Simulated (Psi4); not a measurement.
# C2H3ClSi (SMILES ClC1=C[SiH2]1) at 3 levels

We compute a comparison of 3 runs (M06-L/def2-SVP, TPSS/def2-SVP, r2SCAN/def2-SVP) of C2H3ClSi. 

Program for the calculation: Psi4 1.11.

### 1 The system as given

C2H3ClSi has 7 atoms, charge 0, and is taken as a singlet. As SMILES, `ClC1=C[SiH2]1`. The C3–H5 distance was set to 1.947 Å, away from the relaxed value. At this shape a bond of the SMILES string is far longer than usual.

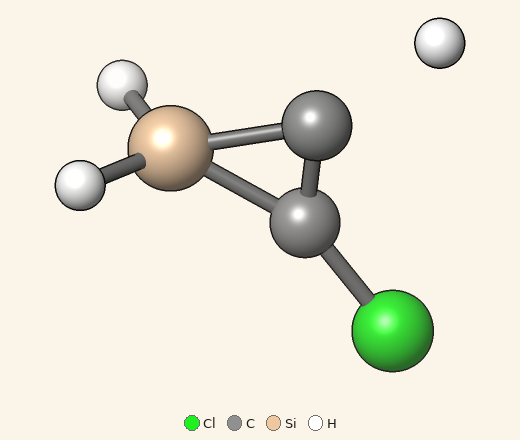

The structure, seen from a chosen angle (chlorine green, carbon grey, silicon light orange, hydrogen white).

### 2 The energy at M06-L/def2-SVP (run 1)

c2h3clsi.in reads:

```
memory 1.6 GB

molecule {
  0 1
  Cl    -1.881732    -2.018271     0.004396
  C     -1.070532    -0.544871    -0.243904
  C      0.124268    -0.054971     0.059596
  Si    -0.898432     1.146629    -0.846004
  H      1.727500    -0.673800     0.975600
  H     -1.550332     2.286329    -0.158304
  H     -0.664732     1.441229    -2.279704
  symmetry c1
}

set {
  basis                def2-SVP
  puream               true
  e_convergence        1e-09
  d_convergence        1e-08
  scf_type             pk
  dft_radial_points    99
  dft_spherical_points 590
}

result, w = energy("m06-l", return_wfn=True)
oeprop(w, "LOWDIN_CHARGES", "DIPOLE", "MULLIKEN_CHARGES")
```

On the command line:

```sh
psi4 c2h3clsi.in c2h3clsi.out -n 1
```

c2h3clsi.out:

```text
[...]
  Running in c1 symmetry.
[...]
  Nuclear repulsion =  177.189739206301880
[...]
  Multiplicity = 1
[...]
  Nalpha       = 23
  Nbeta        = 23
[...]
    Number of basis functions: 79
[...]
   @RKS iter   1:  -826.75322794170381    2.94735e-01   1.05156e-02 DIIS/ADIIS
[...]
   @RKS iter  14:  -827.21138307805541   -4.54747e-13   3.15096e-09 DIIS
[...]
    Orbital Energies [Eh]
    ---------------------
    Doubly Occupied:
       1A   -101.161499     2A    -65.844739     3A    -10.129087
       4A    -10.112914     5A     -9.430850     6A     -7.144348
       7A     -7.133194     8A     -7.132233     9A     -5.282636
      10A     -3.595444    11A     -3.592953    12A     -3.591120
      13A     -0.851776    14A     -0.761327    15A     -0.500534
      16A     -0.479595    17A     -0.395621    18A     -0.378892
      19A     -0.342784    20A     -0.333762    21A     -0.282927
      22A     -0.259049    23A     -0.246791
[...]
  @RKS Final Energy:  -827.21138307805541
   => Energetics <=
    Nuclear Repulsion Energy =            177.1897392063018799
    One-Electron Energy =               -1492.1677159697753723
    Two-Electron Energy =                 548.7283078904374634
    DFT Exchange-Correlation Energy =     -60.9617142050194545
    Empirical Dispersion Energy =           0.0000000000000000
    VV10 Nonlocal Energy =                  0.0000000000000000
    Total Energy =                       -827.2113830780554053
[...]
 Multipole Moments:
 ------------------------------------------------------------------------------------
     Multipole            Electronic (a.u.)      Nuclear  (a.u.)        Total (a.u.)
 ------------------------------------------------------------------------------------
 L = 1.  Multiply by 2.5417464519 to convert [e a0] to [Debye]
 Dipole X            :         -3.5934130            3.4380118           -0.1554012
 Dipole Y            :         -5.1382223            5.6443084            0.5060861
 Dipole Z            :          0.5468603           -0.8133271           -0.2664668
 Magnitude           :                                                    0.5926864
[...]
  Mulliken Charges: (a.u.)
   Center  Symbol    Alpha    Beta     Spin     Total
       1    CL     8.55916  8.55916  0.00000 -0.11831
       2     C     3.01512  3.01512  0.00000 -0.03023
       3     C     3.09724  3.09724  0.00000 -0.19448
       4    SI     6.77410  6.77410  0.00000  0.45179
       5     H     0.48276  0.48276  0.00000  0.03448
       6     H     0.53581  0.53581  0.00000 -0.07162
       7     H     0.53581  0.53581  0.00000 -0.07162
   Total alpha = 23.00000, Total beta = 23.00000, Total charge = -0.00000
  Lowdin Charges: (a.u.)
[...]
```

It took 28 s on 1 thread of Intel Xeon Platinum 8488C (Sapphire Rapids), shared host; peak memory 0.88 GiB.

### 3 Energy and gradient at TPSS/def2-SVP (run 2)

c2h3clsi.xyz reads:

```xyz
7
C2H3ClSi
Cl    -1.881732    -2.018271     0.004396
C     -1.070532    -0.544871    -0.243904
C      0.124268    -0.054971     0.059596
Si    -0.898432     1.146629    -0.846004
H      1.727500    -0.673800     0.975600
H     -1.550332     2.286329    -0.158304
H     -0.664732     1.441229    -2.279704
```

run.py reads:

```python
import numpy as np
from ase.calculators.psi4 import Psi4
from ase.io import read

mol = read('c2h3clsi.xyz')
calc = Psi4(atoms=mol, method='tpss', basis='def2-SVP', memory='1600MB', num_threads=1, charge=0, multiplicity=1, label='psi4-calc')
calc.psi4.set_options({'puream': True, 'e_convergence': 1e-09, 'd_convergence': 1e-08, 'scf_type': 'pk', 'dft_radial_points': 99, 'dft_spherical_points': 590})
mol.calc = calc

forces = mol.get_forces()
print(f'energy: {mol.get_potential_energy():.6f} eV')
print('forces / eV A^-1')
print(np.round(forces, 5))
```

On the command line:

```sh
python run.py
```

psi4-calc.dat:

```text
[...]
  Running in c1 symmetry.
[...]
  Nuclear repulsion =  177.189739206301880
[...]
  Multiplicity = 1
[...]
  Nalpha       = 23
  Nbeta        = 23
[...]
    Number of basis functions: 79
[...]
   @RKS iter   1:  -826.75099609880613    3.96855e-01   1.13995e-02 ADIIS/DIIS
[...]
   @RKS iter  13:  -827.28293239288951   -4.20641e-12   6.92637e-09 DIIS
[...]
    Orbital Energies [Eh]
    ---------------------
    Doubly Occupied:
       1A   -100.990588     2A    -65.705017     3A    -10.065275
       4A    -10.051138     5A     -9.264791     6A     -7.052486
       7A     -7.041143     8A     -7.040022     9A     -5.149516
      10A     -3.529779    11A     -3.528025    12A     -3.525930
      13A     -0.826728    14A     -0.737340    15A     -0.490190
      16A     -0.468990    17A     -0.387027    18A     -0.370892
      19A     -0.335162    20A     -0.328300    21A     -0.277852
      22A     -0.252246    23A     -0.244299
[...]
  @RKS Final Energy:  -827.28293239288951
   => Energetics <=
    Nuclear Repulsion Energy =            177.1897392063018799
    One-Electron Energy =               -1492.0221441625535590
    Two-Electron Energy =                 548.5594321772221065
    DFT Exchange-Correlation Energy =     -61.0099596138600404
    Empirical Dispersion Energy =           0.0000000000000000
    VV10 Nonlocal Energy =                  0.0000000000000000
    Total Energy =                       -827.2829323928895064
[...]
 Multipole Moments:
 ------------------------------------------------------------------------------------
     Multipole            Electronic (a.u.)      Nuclear  (a.u.)        Total (a.u.)
 ------------------------------------------------------------------------------------
 L = 1.  Multiply by 2.5417464519 to convert [e a0] to [Debye]
 Dipole X            :         -3.6417646            3.4380118           -0.2037528
 Dipole Y            :         -5.1891030            5.6443084            0.4552054
 Dipole Z            :          0.5469404           -0.8133271           -0.2663867
 Magnitude           :                                                    0.5654105
[...]
  -Total Gradient:
     Atom            X                  Y                   Z
    ------   -----------------  -----------------  -----------------
       1        0.009546562855     0.007380042808     0.001041251205
       2       -0.004266399919     0.025849745374    -0.012068340509
       3       -0.061173131987     0.012140081702    -0.030388785606
       4       -0.003797182609    -0.022962111312     0.007570497977
       5        0.057214868855    -0.020201212752     0.031941546545
       6        0.001650403591    -0.001498497762    -0.000037968945
       7        0.000823393510    -0.000703594872     0.001939417884
[...]
```

The script printed:

```text
energy: -22511.515225 eV
forces / eV A^-1
[[-4.90900e-01 -3.79500e-01 -5.35400e-02]
 [ 2.19390e-01 -1.32925e+00  6.20580e-01]
 [ 3.14565e+00 -6.24270e-01  1.56265e+00]
 [ 1.95260e-01  1.18076e+00 -3.89290e-01]
 [-2.94211e+00  1.03879e+00 -1.64250e+00]
 [-8.48700e-02  7.70600e-02  1.95000e-03]
 [-4.23400e-02  3.61800e-02 -9.97300e-02]]
```

Run time: 36 s. Hardware: 1 thread of Intel Xeon Platinum 8488C (Sapphire Rapids), shared host; peak memory 0.89 GiB.

### 4 A single-point energy at r2SCAN/def2-SVP (run 3)

job.py reads:

```python
import psi4

psi4.set_memory(1600000000)
psi4.set_num_threads(1)
psi4.set_output_file('output.dat', False)

geom = psi4.geometry("""
Cl    -1.881732    -2.018271     0.004396
C     -1.070532    -0.544871    -0.243904
C      0.124268    -0.054971     0.059596
Si    -0.898432     1.146629    -0.846004
H      1.727500    -0.673800     0.975600
H     -1.550332     2.286329    -0.158304
H     -0.664732     1.441229    -2.279704
symmetry c1
no_reorient
no_com
""")

psi4.set_options({
    'basis': 'def2-SVP',
    'puream': True,
    'e_convergence': 1e-09,
    'd_convergence': 1e-08,
    'scf_type': 'pk',
    'dft_radial_points': 99,
    'dft_spherical_points': 590,
})

e_tot, wfn = psi4.energy("r2scan", return_wfn=True)
psi4.oeprop(wfn, "MULLIKEN_CHARGES", "QUADRUPOLE", "MAYER_INDICES", title="R2SCAN")
print('E =', round(e_tot, 9))
for k, v in sorted(psi4.core.scalar_variables().items()):
    print(f'{k:45s} {v:18.10f}')
```

On the command line:

```sh
python job.py
```

output.dat:

```text
[...]
  Running in c1 symmetry.
[...]
  Nuclear repulsion =  177.189739206301880
[...]
  Multiplicity = 1
[...]
  Nalpha       = 23
  Nbeta        = 23
[...]
    Number of basis functions: 79
[...]
   @RKS iter   1:  -826.64513886606846    3.29751e-01   1.06084e-02 ADIIS/DIIS
[...]
   @RKS iter  12:  -827.10963938053294   -2.84103e-10   7.57426e-09 DIIS
[...]
    Orbital Energies [Eh]
    ---------------------
    Doubly Occupied:
       1A   -101.191284     2A    -65.853878     3A    -10.118550
       4A    -10.102801     5A     -9.391956     6A     -7.143352
       7A     -7.132830     8A     -7.131766     9A     -5.244335
      10A     -3.590766    11A     -3.588798    12A     -3.587178
      13A     -0.853079    14A     -0.763113    15A     -0.501891
      16A     -0.481505    17A     -0.397308    18A     -0.380107
      19A     -0.344491    20A     -0.334450    21A     -0.285452
      22A     -0.258735    23A     -0.249370
[...]
  @RKS Final Energy:  -827.10963938053294
   => Energetics <=
    Nuclear Repulsion Energy =            177.1897392063018799
    One-Electron Energy =               -1491.9323209360866258
    Two-Electron Energy =                 548.4576412191300960
    DFT Exchange-Correlation Energy =     -60.8246988698784108
    Empirical Dispersion Energy =           0.0000000000000000
    VV10 Nonlocal Energy =                  0.0000000000000000
    Total Energy =                       -827.1096393805329399
[...]
 Multipole Moments:
 ------------------------------------------------------------------------------------
     Multipole            Electronic (a.u.)      Nuclear  (a.u.)        Total (a.u.)
 ------------------------------------------------------------------------------------
 L = 1.  Multiply by 2.5417464519 to convert [e a0] to [Debye]
 Dipole X            :         95.7106850          -95.8707952           -0.1601102
 Dipole Y            :         35.9991990          -35.5326999            0.4664992
 Dipole Z            :         26.8414369          -27.0940995           -0.2526626
 Magnitude           :                                                    0.5541616
 L = 2.  Multiply by 1.3450342976 to convert [e a0^2] to [Debye ang]
 Quadrupole XX       :       -329.0560281          301.0215644          -28.0344638
 Quadrupole XY       :       -172.1634664          171.1727333           -0.9907331
[...]
  Mulliken Charges: (a.u.)
   Center  Symbol    Alpha    Beta     Spin     Total
       1    CL     8.54032  8.54032  0.00000 -0.08064
       2     C     3.02759  3.02759  0.00000 -0.05518
       3     C     3.09998  3.09998  0.00000 -0.19995
       4    SI     6.78672  6.78672  0.00000  0.42656
       5     H     0.48179  0.48179  0.00000  0.03642
       6     H     0.53180  0.53180  0.00000 -0.06360
       7     H     0.53180  0.53180  0.00000 -0.06360
   Total alpha = 23.00000, Total beta = 23.00000, Total charge =  0.00000
  Mayer Bond Indices:
[...]
```

The script printed:

```text
E = -827.109639381
CURRENT ENERGY                                   -827.1096393805
CURRENT REFERENCE ENERGY                         -827.1096393805
DD SOLVATION ENERGY                                 0.0000000000
DFT FUNCTIONAL TOTAL ENERGY                      -827.1096393805
DFT TOTAL ENERGY                                 -827.1096393805
DFT VV10 ENERGY                                     0.0000000000
DFT XC ENERGY                                     -60.8246988699
GRID ELECTRONS ALPHA                               22.9999999712
GRID ELECTRONS BETA                                22.9999999712
GRID ELECTRONS TOTAL                               45.9999999423
NUCLEAR REPULSION ENERGY                          177.1897392063
ONE-ELECTRON ENERGY                             -1491.9323209361
PCM POLARIZATION ENERGY                             0.0000000000
PE ENERGY                                           0.0000000000
SCF ITERATION ENERGY                             -827.1096393805
SCF ITERATIONS                                     12.0000000000
SCF TOTAL ENERGY                                 -827.1096393805
TWO-ELECTRON ENERGY                               548.4576412191
XC GRID RADIAL POINTS                              99.0000000000
XC GRID SPHERICAL POINTS                          590.0000000000
XC GRID TOTAL POINTS                           387834.0000000000
```

Wall time 26 s (1 thread of Intel Xeon Platinum 8488C (Sapphire Rapids), shared host); peak memory 0.88 GiB.

### 5 All runs side by side

```csv
run,level,task,energy (Eh),dipole moment (D),HOMO energy (eV),LUMO energy (eV),wall time
1,M06-L/def2-SVP,energy,-827.211383,1.51,-6.72,-3.20,28 s
2,TPSS/def2-SVP,gradient,-827.282932,1.44,-6.65,-3.24,36 s
3,r2SCAN/def2-SVP,energy,-827.109639,1.41,-6.79,-3.26,26 s
```

### 6 Summary of results

| quantity | value |
| --- | --- |
| run 3: total energy | -827.10964 Eh |
| run 3: dipole moment | 1.41 D |
| run 3: HOMO energy | -6.79 eV |
| run 3: LUMO energy | -3.26 eV |
| run 3: HOMO–LUMO gap | 3.52 eV |

What this shows: The dipole moment (its size) runs from 1.41 D (r2SCAN/def2-SVP) to 1.51 D (M06-L/def2-SVP). The HOMO–LUMO gap runs from 3.41 eV (TPSS/def2-SVP) to 3.52 eV (r2SCAN/def2-SVP). Totals of different functionals can't be ranked against each other. In runs 1, 2, 3 a closed-shell determinant meets a far-stretched bond, which it describes badly. All runs together took 90 s, the longest 36 s.
